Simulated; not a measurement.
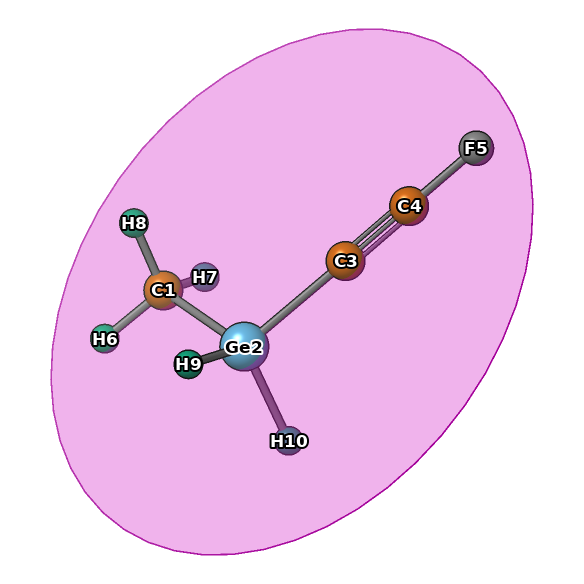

A disc through the centre of mass is drawn in. Distant atoms are faded towards the background colour. The computed structure is the end point of a PBE0-D4/def2-TZVP optimisation. No frequency run is at hand to confirm it as a minimum.

Is the plane of the disc a mirror plane of the structure?

Answer. Yes. The reflection leaves C1, Ge2, C3, C4, F5, H6 in place and moves H7 ↔ H8; H9 ↔ H10. The point group is Cs.

Run time: a run of the PBE0-D4/def2-TZVP relaxation behind this (10 atoms in its input) took 13 s on 4 threads of Intel Xeon 6975P-C. The host was shared with other jobs. The program was a development build.
